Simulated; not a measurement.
**Run report: AlH$_{2}$ClF$_{2}$, geometry relaxation**

AlH$_{2}$ClF$_{2}$, computed with RKS B3LYP-D4/def2-SVP.

It belongs to a series of runs on one base structure; here: end point B relaxed. Figures and captions count atoms from 1; the log counts them from 0 in places.

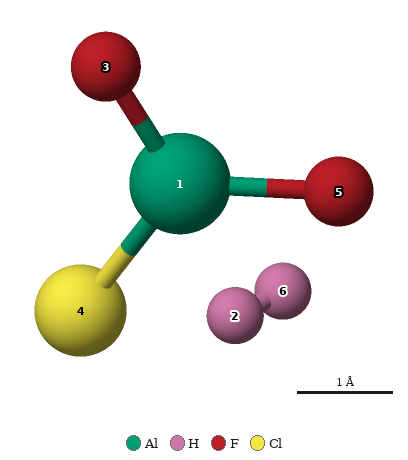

*The structure as given in the input (ball-and-stick view, seen at a tilt; atoms are numbered from 1 in the order of the input). Sticks mark near contacts.*

Bond lengths as drawn: Al–Cl 2.07 Å, Al–F 1.65 to 1.67 Å and H–H 0.72 Å.

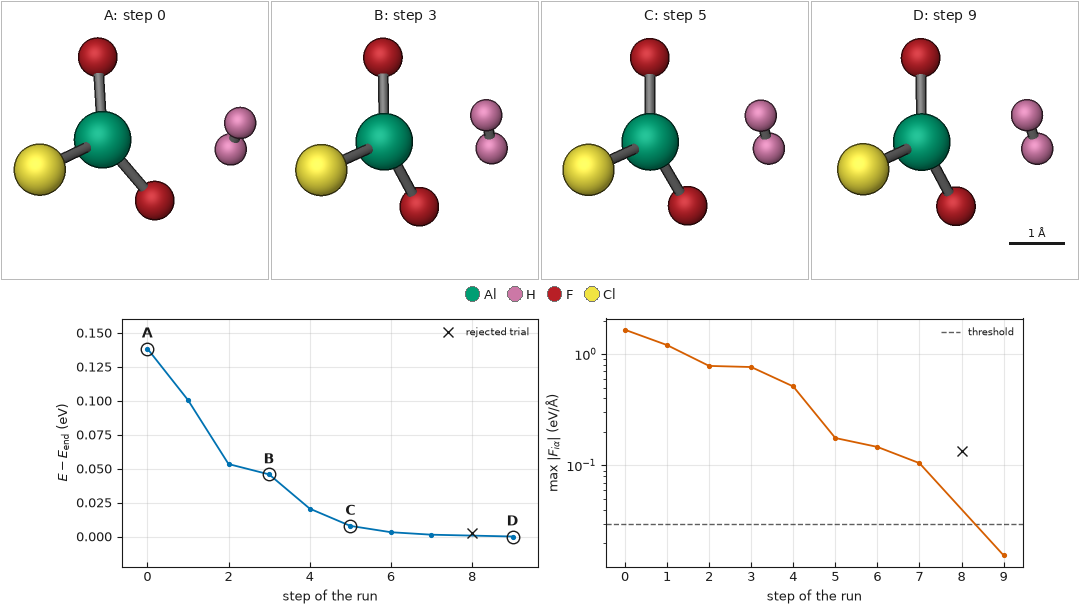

*Frames of the relaxation (ball-and-stick view, seen at a tilt) above the curves, on which the letters mark them (the first geometry is step 0 here and step 1 in the log).*

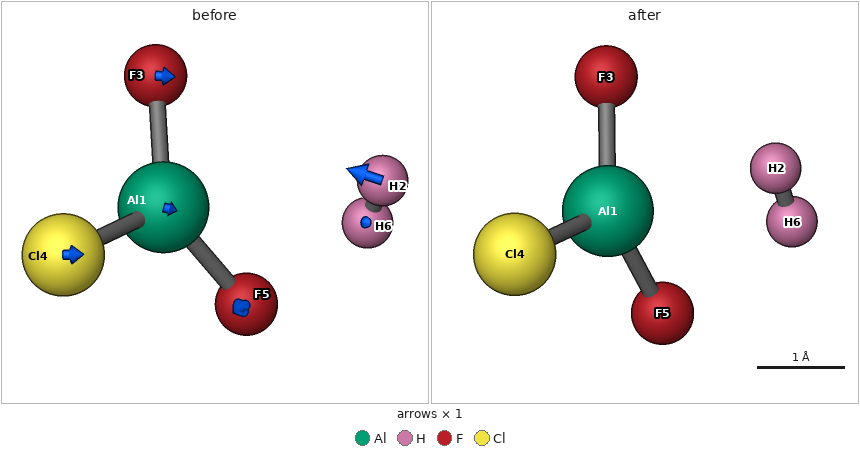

*Before (left) and after (right) the relaxation, at one scale (ball-and-stick view, seen at a tilt). The blue arrows give the displacements, at true length.*

After 9 geometry steps the energy has fallen by 0.138 eV. Largest force component: 1.7 eV/Å at the start, 0.016 eV/Å at the end. The line search rejected the trial step at point 8 (counted from 0) and went back. H2 moves most after the best rigid fit: 0.45 Å. Largest moves by element: H 0.45 Å, F 0.28 Å, Cl 0.26 Å, Al 0.17 Å. Among the contacts that change: H2–H6 0.720 → 0.767 Å, Al1–F5 1.673 → 1.656 Å, Al1–Cl4 2.073 → 2.080 Å. (Atoms are counted from 1 in the order of the input.)

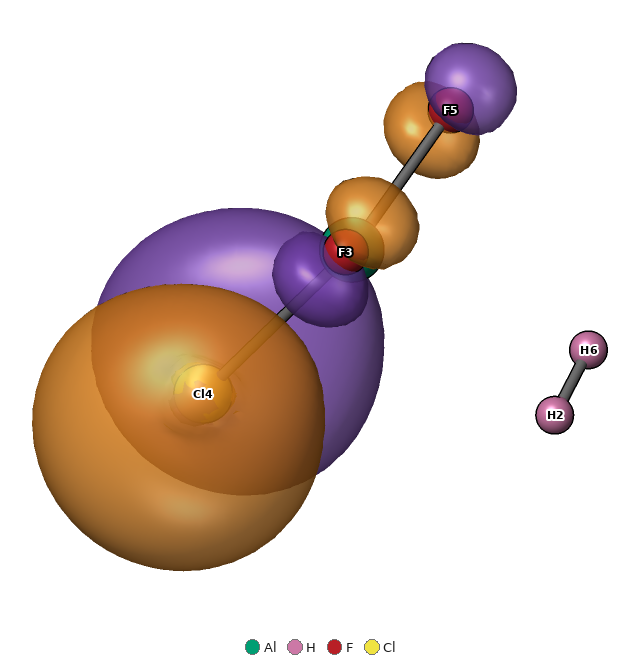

*The HOMO at ±0.1 Å⁻³ᐟ² (orange and purple are the two phases), seen at a tilt.*

Its energy is −9.17 eV.

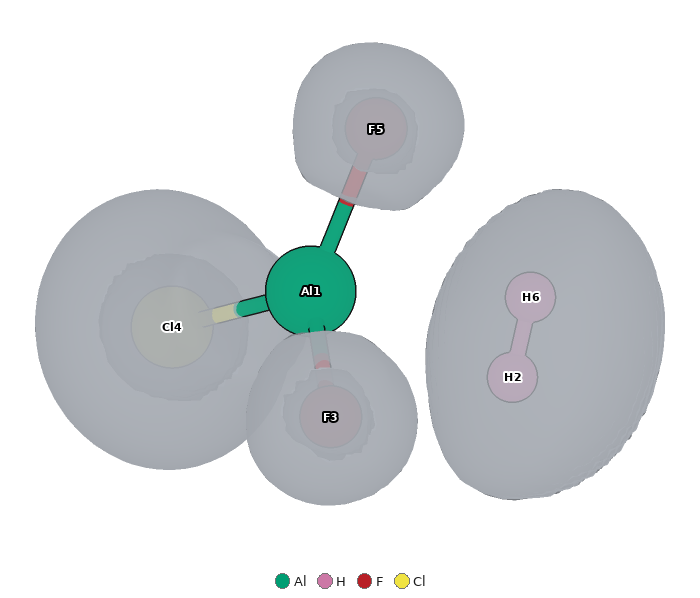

*Isosurface of the electron localisation function at 0.75 (grey), seen from the side. Only the valence region is drawn (cores and ρ < 0.01 e/Å³ removed).*

Values along some short contacts: Al1···H6 (2.23 Å): the ELF is only about 0.15 between them; a non-bonded, intermolecular contact. Al–F (1.65 Å): the ELF peaks at about 0.85 in the valence shell of F, 0.5 Å from its nucleus, and is about 0.20 at the midpoint.

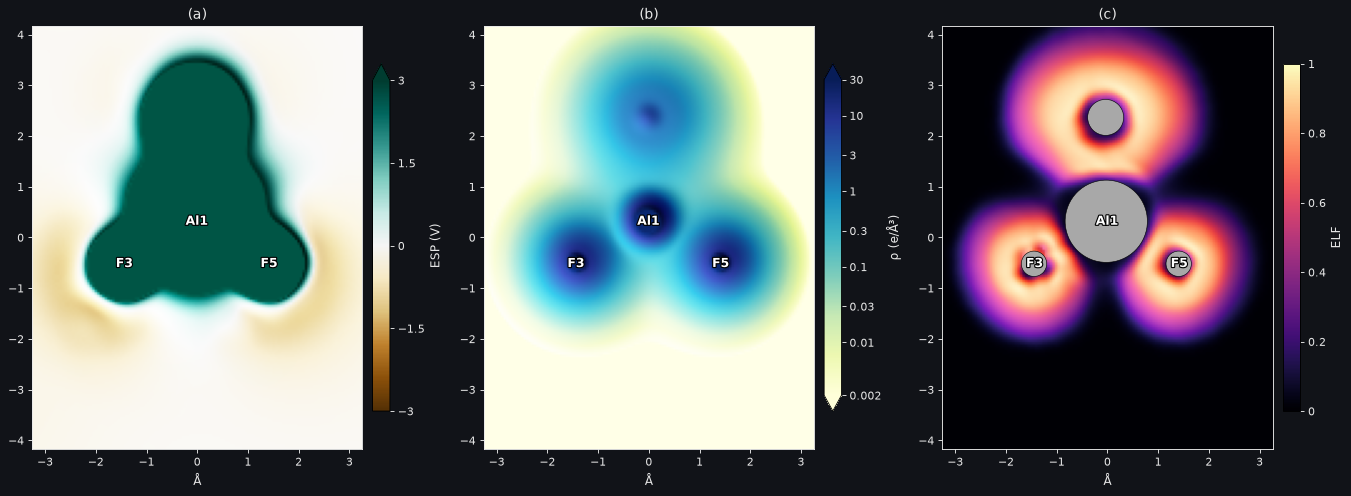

*(a) molecular electrostatic potential; (b) total electron density; (c) ELF on the plane of atoms F3, Al1 and F5. Grey discs, where drawn, cover atomic cores.*

These pictures come from the run below.

### Input
```yaml
crystal:
  periodic: [false, false, false]
  atoms:
    - { symbol: Al, position_ang: [-0.108447, -0.570744, -0.428257] }
    - { symbol: H, position_ang: [-0.037032, -0.002352, 2.267208] }
    - { symbol: F, position_ang: [1.341425, 0.144059, -0.758608] }
    - { symbol: Cl, position_ang: [-1.878112, 0.265225, -1.110813] }
    - { symbol: F, position_ang: [-0.117455, -2.039907, 0.372189] }
    - { symbol: H, position_ang: [-0.059679, -0.671081, 2.00028] }
basis:
  gaussian: { orbitals: def2-SVP }
hamiltonian:
  xc: b3lyp
  dispersion: d4
relax:
  f_tol: 0.03
  max_steps: 50
output:
  orbitals: {}
```

Command:
```bash
dft run input.yaml --threads 1 --pin off --max-ram 2048MiB --backend cpu --events-out ev --progress --plain --runs-dir out
```

### The program's output
```
The last accepted step is kept in [file] (removed where the run ends without a failure and the disk answers)
Engine: dft, aarch64-unknown-linux-gnu
Functional definition: B3LYP
  parameter a0 = 0.2
  parameter ax = 0.72
  parameter ac = 0.81
  exchange = (1 - a0 - ax)*slater_x + ax*b88_x + a0*exact_x
  correlation = (1 - ac)*vwn_rpa_c + ac*lyp_c
717 factors; integrals over basis functions are off by at most 3.5e-4 eV
mean field evaluation 1: about -24577.6312 eV, gradient 5.0e1 eV
mean field evaluation 2: about -24569.4093 eV, gradient 8.9e1 eV
mean field evaluation 4: about -24581.6075 eV, gradient 1.8e0 eV
mean field evaluation 8: about -24581.6258 eV, gradient 5.4e-2 eV
mean field -24581.62583393 eV, -903.3580873727 hartree, gradient 6.6e-5 eV, S^2 0.000000; 0 other end points of the search recorded, 0 dependent functions left out
the calculation of the forces begins
reference -24581.62606207 eV, -903.3580957565 hartree; 25, 25 occupied and 49, 49 virtual orbitals, 717 factors
relax step   1: F+E_penalty+E_count = -24581.79774181 eV  Δ(F+E_penalty+E_count) = +0.000e0 eV  max|allowed force component| = 1.655e0 eV/Å  Δτ_max = 0.0000 Å  (24 SCF iters, accepted)
these checks for a lower state are left out or cut short: starts, cluster_reference, orbital_swaps, neighbouring_geometries, increment
717 factors; integrals over basis functions are off by at most 4.5e-4 eV
mean field evaluation 16: about -24581.6525 eV, gradient 3.1e-1 eV
mean field -24581.66214349 eV, -903.3594217242 hartree, gradient 2.0e-5 eV, S^2 0.000000; 0 other end points of the search recorded, 0 dependent functions left out
the calculation of the forces begins
reference -24581.66237142 eV, -903.3594301004 hartree; 25, 25 occupied and 49, 49 virtual orbitals, 717 factors
relax step   2: F+E_penalty+E_count = -24581.83560570 eV  Δ(F+E_penalty+E_count) = -3.786e-2 eV  max|allowed force component| = 1.206e0 eV/Å  Δτ_max = 0.1964 Å  (27 SCF iters, accepted)
these checks for a lower state are left out or cut short: starts, cluster_reference, orbital_swaps, neighbouring_geometries, increment
717 factors; integrals over basis functions are off by at most 4.7e-4 eV
mean field -24581.70789441 eV, -903.3611030396 hartree, gradient 2.5e-5 eV, S^2 0.000000; 0 other end points of the search recorded, 0 dependent functions left out
the calculation of the forces begins
reference -24581.70811976 eV, -903.3611113211 hartree; 25, 25 occupied and 49, 49 virtual orbitals, 717 factors
relax step   3: F+E_penalty+E_count = -24581.88279938 eV  Δ(F+E_penalty+E_count) = -4.719e-2 eV  max|allowed force component| = 7.840e-1 eV/Å  Δτ_max = 0.1933 Å  (27 SCF iters, accepted)
these checks for a lower state are left out or cut short: starts, cluster_reference, orbital_swaps, neighbouring_geometries, increment
717 factors; integrals over basis functions are off by at most 7.6e-4 eV
mean field evaluation 32: about -24581.7251 eV, gradient 1.1e-4 eV
mean field -24581.72511824 eV, -903.3617360035 hartree, gradient 1.3e-5 eV, S^2 0.000000; 0 other end points of the search recorded, 0 dependent functions left out
the calculation of the forces begins
reference -24581.72534221 eV, -903.3617442342 hartree; 25, 25 occupied and 49, 49 virtual orbitals, 717 factors
relax step   4: F+E_penalty+E_count = -24581.89042372 eV  Δ(F+E_penalty+E_count) = -7.624e-3 eV  max|allowed force component| = 7.662e-1 eV/Å  Δτ_max = 0.1857 Å  (28 SCF iters, accepted)
these checks for a lower state are left out or cut short: starts, cluster_reference, orbital_swaps, neighbouring_geometries, increment
717 factors; integrals over basis functions are off by at most 6.8e-4 eV
mean field -24581.74615299 eV, -903.3625090166 hartree, gradient 5.9e-6 eV, S^2 0.000000; 0 other end points of the search recorded, 0 dependent functions left out
the calculation of the forces begins
reference -24581.74637738 eV, -903.3625172627 hartree; 25, 25 occupied and 49, 49 virtual orbitals, 717 factors
relax step   5: F+E_penalty+E_count = -24581.91564987 eV  Δ(F+E_penalty+E_count) = -2.523e-2 eV  max|allowed force component| = 5.128e-1 eV/Å  Δτ_max = 0.0635 Å  (28 SCF iters, accepted)
these checks for a lower state are left out or cut short: starts, cluster_reference, orbital_swaps, neighbouring_geometries, increment
717 factors; integrals over basis functions are off by at most 5.5e-4 eV
mean field -24581.75284706 eV, -903.3627550188 hartree, gradient 6.4e-6 eV, S^2 0.000000; 0 other end points of the search recorded, 0 dependent functions left out
the calculation of the forces begins
reference -24581.75307198 eV, -903.3627632846 hartree; 25, 25 occupied and 49, 49 virtual orbitals, 717 factors
relax step   6: F+E_penalty+E_count = -24581.92835821 eV  Δ(F+E_penalty+E_count) = -1.271e-2 eV  max|allowed force component| = 1.765e-1 eV/Å  Δτ_max = 0.0760 Å  (27 SCF iters, accepted)
these checks for a lower state are left out or cut short: starts, cluster_reference, orbital_swaps, neighbouring_geometries, increment
717 factors; integrals over basis functions are off by at most 6.5e-4 eV
mean field -24581.75959868 eV, -903.3630031364 hartree, gradient 6.8e-6 eV, S^2 0.000000; 0 other end points of the search recorded, 0 dependent functions left out
the calculation of the forces begins
reference -24581.75982333 eV, -903.3630113920 hartree; 25, 25 occupied and 49, 49 virtual orbitals, 717 factors
relax step   7: F+E_penalty+E_count = -24581.93300925 eV  Δ(F+E_penalty+E_count) = -4.651e-3 eV  max|allowed force component| = 1.469e-1 eV/Å  Δτ_max = 0.0646 Å  (27 SCF iters, accepted)
these checks for a lower state are left out or cut short: starts, cluster_reference, orbital_swaps, neighbouring_geometries, increment
717 factors; integrals over basis functions are off by at most 6.3e-4 eV
mean field -24581.76085054 eV, -903.3630491415 hartree, gradient 6.4e-6 eV, S^2 0.000000; 0 other end points of the search recorded, 0 dependent functions left out
the calculation of the forces begins
reference -24581.76107523 eV, -903.3630573985 hartree; 25, 25 occupied and 49, 49 virtual orbitals, 717 factors
relax step   8: F+E_penalty+E_count = -24581.93484010 eV  Δ(F+E_penalty+E_count) = -1.831e-3 eV  max|allowed force component| = 1.050e-1 eV/Å  Δτ_max = 0.0249 Å  (28 SCF iters, accepted)
these checks for a lower state are left out or cut short: starts, cluster_reference, orbital_swaps, neighbouring_geometries, increment
717 factors; integrals over basis functions are off by at most 5.9e-4 eV
mean field evaluation 64: about -24581.7349 eV, gradient 2.2e0 eV
mean field -24581.75807877 eV, -903.3629472808 hartree, gradient 6.6e-6 eV, S^2 0.000000; 0 other end points of the search recorded, 0 dependent functions left out
the calculation of the forces begins
reference -24581.75830343 eV, -903.3629555368 hartree; 25, 25 occupied and 49, 49 virtual orbitals, 717 factors
relax step   9: F+E_penalty+E_count = -24581.93329771 eV  Δ(F+E_penalty+E_count) = +1.542e-3 eV  max|allowed force component| = 1.352e-1 eV/Å  Δτ_max = 0.0576 Å  (27 SCF iters, rejected (line search))
these checks for a lower state are left out or cut short: starts, cluster_reference, orbital_swaps, neighbouring_geometries, increment
717 factors; integrals over basis functions are off by at most 6.1e-4 eV
mean field -24581.76132984 eV, -903.3630667554 hartree, gradient 6.0e-6 eV, S^2 0.000000; 0 other end points of the search recorded, 0 dependent functions left out
the calculation of the forces begins
reference -24581.76155465 eV, -903.3630750169 hartree; 25, 25 occupied and 49, 49 virtual orbitals, 717 factors
relax step  10: F+E_penalty+E_count = -24581.93617444 eV  Δ(F+E_penalty+E_count) = -1.334e-3 eV  max|allowed force component| = 1.561e-2 eV/Å  Δτ_max = 0.0282 Å  (28 SCF iters, accepted)
717 factors; integrals over basis functions are off by at most 6.1e-4 eV
mean field -24581.76132984 eV, -903.3630667554 hartree, gradient 6.0e-6 eV, S^2 0.000000; 1 other end points of the search recorded, 0 dependent functions left out
the calculation of the forces begins
reference -24581.76155465 eV, -903.3630750169 hartree; 25, 25 occupied and 49, 49 virtual orbitals, 717 factors
Total energy: -24581.93639925 eV, -903.3695004375 hartree
Atom 0 at    -0.091498    -0.632231    -0.265672 Å, force     0.004642     0.003471    -0.010813 eV/Å
Atom 1 at    -0.037905     0.157455     1.843116 Å, force    -0.006450    -0.013325     0.000540 eV/Å
Atom 2 at     1.349133     0.141206    -0.507823 Å, force    -0.002502     0.008936    -0.000119 eV/Å
Atom 3 at    -1.862468     0.281946    -0.860702 Å, force     0.009245    -0.001486     0.008757 eV/Å
Atom 4 at    -0.084699    -2.228638     0.174279 Å, force    -0.007853    -0.013207     0.005425 eV/Å
Atom 5 at    -0.131862    -0.594538     1.958801 Å, force     0.002918     0.015611    -0.003789 eV/Å
Dipole moment:    -0.068655     0.094867     0.299163 e Å
```

### Trajectory as extended XYZ (Å, eV, eV/Å), 10 frames, from step=1 to step=10
```
6
Properties=species:S:1:pos:R:3:forces:R:3 step=1 energy=-24581.79774
Al   -0.1084   -0.5707   -0.4283    0.0239  -0.4215   0.3711
H    -0.0370   -0.0024    2.2672    0.0500   1.6553   0.5387
F     1.3414    0.1441   -0.7586   -0.0097  -0.0039  -0.0020
Cl   -1.8781    0.2652   -1.1108   -0.0039   0.0036   0.0088
F    -0.1175   -2.0399    0.3722   -0.0034   0.2964  -0.4226
H    -0.0597   -0.6711    2.0003   -0.0569  -1.5298  -0.4940
6
Properties=species:S:1:pos:R:3:forces:R:3 step=2 energy=-24581.83561
Al   -0.1029   -0.5544   -0.3228    0.1108  -1.2062   0.0039
H    -0.0613    0.1107    2.1728   -0.0168  -0.4593  -0.2441
F     1.3476    0.1190   -0.7398   -0.0368   0.0986   0.2108
Cl   -1.8678    0.2677   -1.0375   -0.0523   0.1098   0.1494
F    -0.0959   -2.1576    0.2165   -0.0177   1.0047  -0.1572
H    -0.0789   -0.6601    2.0529    0.0128   0.4523   0.0373
6
Properties=species:S:1:pos:R:3:forces:R:3 step=3 energy=-24581.88280
Al   -0.1340   -0.5858   -0.3338    0.5280  -0.7011   0.4374
H     0.0045    0.1148    2.0085   -0.0546  -0.5649  -0.1030
F     1.3384    0.1630   -0.5518   -0.4462  -0.1498   0.0147
Cl   -1.8940    0.2671   -1.0264    0.0147   0.0248   0.0329
F    -0.1254   -2.1670    0.2566   -0.0483   0.7840  -0.3781
H    -0.0488   -0.6669    1.9889    0.0064   0.6070  -0.0038
6
Properties=species:S:1:pos:R:3:forces:R:3 step=4 energy=-24581.89042
Al   -0.1220   -0.5887   -0.2045    0.7326  -0.6375  -0.0837
H    -0.0233    0.1388    1.8264   -0.0381  -0.1966  -0.0472
F     1.3574    0.1493   -0.4672   -0.5749  -0.1878   0.0698
Cl   -1.8807    0.2759   -0.8872   -0.0450   0.0651   0.0283
F    -0.1002   -2.2180    0.2354   -0.0622   0.7662  -0.1842
H    -0.0905   -0.6321    1.8390   -0.0124   0.1906   0.2171
6
Properties=species:S:1:pos:R:3:forces:R:3 step=5 energy=-24581.91565
Al   -0.1152   -0.5892   -0.2378    0.5128  -0.4430  -0.0414
H    -0.0264    0.1245    1.8675   -0.0210  -0.0248  -0.0273
F     1.3536    0.1491   -0.5149   -0.4106  -0.1220   0.0802
Cl   -1.8766    0.2770   -0.9149   -0.0223   0.0498   0.0435
F    -0.0990   -2.1959    0.2404   -0.0478   0.4748  -0.1508
H    -0.0956   -0.6403    1.9017   -0.0110   0.0653   0.0958
6
Properties=species:S:1:pos:R:3:forces:R:3 step=6 energy=-24581.92836
Al   -0.1126   -0.6086   -0.2867    0.1765  -0.0577   0.0526
H    -0.0146    0.1299    1.9081   -0.0092   0.0256  -0.0392
F     1.3403    0.1514   -0.5235   -0.1394  -0.0239   0.0121
Cl   -1.8763    0.2715   -0.9458    0.0157   0.0180   0.0400
F    -0.1072   -2.1901    0.2133   -0.0220   0.0301  -0.0424
H    -0.0890   -0.6289    1.9765   -0.0217   0.0079  -0.0231
6
Properties=species:S:1:pos:R:3:forces:R:3 step=7 energy=-24581.93301
Al   -0.1044   -0.6158   -0.2577    0.0760   0.0791  -0.0752
H    -0.0232    0.1360    1.8444   -0.0018   0.0777   0.0167
F     1.3427    0.1484   -0.4997   -0.0491   0.0117  -0.0005
Cl   -1.8697    0.2761   -0.9008    0.0135   0.0120   0.0314
F    -0.0978   -2.2028    0.2051   -0.0177  -0.1469   0.0187
H    -0.1069   -0.6167    1.9506   -0.0208  -0.0336   0.0090
6
Properties=species:S:1:pos:R:3:forces:R:3 step=8 energy=-24581.93484
Al   -0.1008   -0.6239   -0.2582    0.0300   0.0570  -0.0732
H    -0.0254    0.1488    1.8460   -0.0073   0.0021   0.0062
F     1.3427    0.1453   -0.4982   -0.0082   0.0226   0.0018
Cl   -1.8668    0.2764   -0.8880    0.0093   0.0082   0.0294
F    -0.0939   -2.2169    0.1849   -0.0132  -0.1050   0.0328
H    -0.1150   -0.6046    1.9555   -0.0107   0.0150   0.0030
6
Properties=species:S:1:pos:R:3:forces:R:3 step=9 energy=-24581.93330 accepted=F
Al   -0.0870   -0.6447   -0.2803   -0.0108   0.0319   0.1352
H    -0.0409    0.1650    1.8233   -0.0099  -0.0596   0.0123
F     1.3527    0.1419   -0.4866   -0.0168  -0.0192  -0.0622
Cl   -1.8640    0.2879   -0.8316    0.0380  -0.0354  -0.0383
F    -0.0793   -2.2382    0.1764   -0.0096   0.0294  -0.0645
H    -0.1409   -0.5867    1.9408    0.0092   0.0529   0.0175
6
Properties=species:S:1:pos:R:3:forces:R:3 step=10 energy=-24581.93617
Al   -0.0915   -0.6322   -0.2657    0.0046   0.0035  -0.0108
H    -0.0379    0.1575    1.8431   -0.0065  -0.0133   0.0005
F     1.3491    0.1412   -0.5078   -0.0025   0.0089  -0.0001
Cl   -1.8625    0.2819   -0.8607    0.0092  -0.0015   0.0088
F    -0.0847   -2.2286    0.1743   -0.0079  -0.0132   0.0054
H    -0.1319   -0.5945    1.9588    0.0029   0.0156  -0.0038
```

### Results in brief

| quantity | value |
| --- | --- |
| outcome | converged |
| total energy | −24581.9364 eV |
| mean-field energy | −24581.7616 eV |
| largest force (length of the vector) at the end | 0.016 eV/Å |
| hardware | 1 thread of Arm Neoverse V1, 24 GiB of memory available, shared host |
| wall time | 29 s |
| peak memory | 0.14 GiB |
